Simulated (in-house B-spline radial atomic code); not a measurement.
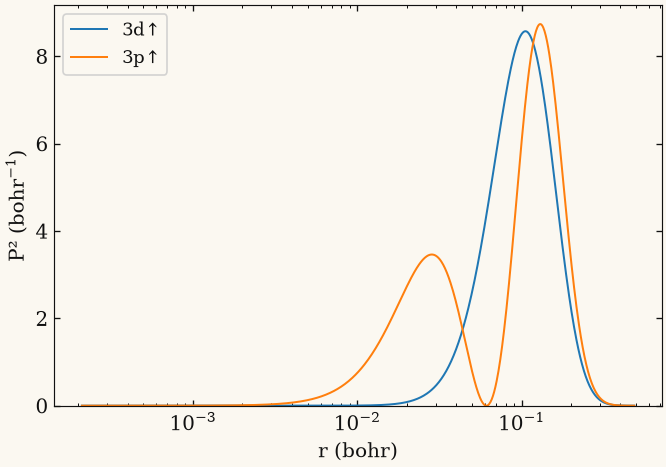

System: Am⁷⁰⁺ (Z = 95, 25 electrons), configuration [Ar] 3d7 (high spin). Level of theory: scalar-relativistic (spin-free one-electron X2C) OLYP, spin-polarised, spherical fractional occupations, Fermi nucleus, basis-set limit. Computed with an in-house B-spline radial code. Radial functions and radii carry no picture-change correction.

The plot shows the radial probability densities P² of 3p up and 3d up.

Read the plot.

3d up: outer maximum at 0.106 bohr, ⟨r⟩ = 0.126 bohr, 0 nodes, eigenvalue −8613 eV; 3p up: outer maximum at 0.130 bohr, ⟨r⟩ = 0.138 bohr, 1 node, eigenvalue −9542 eV.

The run behind this took 0.47 s of wall time on one thread (processor not recorded).
